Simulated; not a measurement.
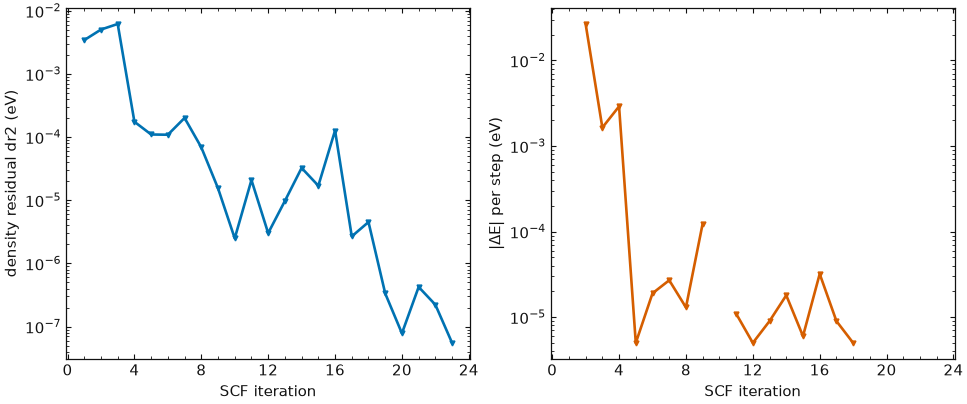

The plot shows the SCF iterations of a calculation: density residual dr2, step-to-step change of the Harris–Foulkes energy. The run starts from the density of an earlier run. Energy differences below 3 × 10⁻⁶ eV aren't drawn. dr2 is the charge part; the magnetisation has a residual of its own.

HoSb (Fm-3m, 4 atoms in the cell); DFT, PAW plane waves, LDA; cutoff 420 eV, 6×6×6 k-mesh, Fermi–Dirac smearing of 0.1 eV, collinear spins.

Was self-consistency reached?

It converged, after 23 iterations. The residual falls unevenly and jumps up by a factor of two or more 5 times on the way down. The program keeps the magnetisation out of the quasi-Newton mixer until iteration 6 and then restarts the mixer with it. The state reached needn't be the lowest one.

Read the residual at the first and at the last step drawn.

It starts near 3 × 10⁻³ and ends near 6 × 10⁻⁸ eV.

Cost: the run behind this (4 atoms in its input) took 25 s on one thread (processor not recorded). The program was a development build.
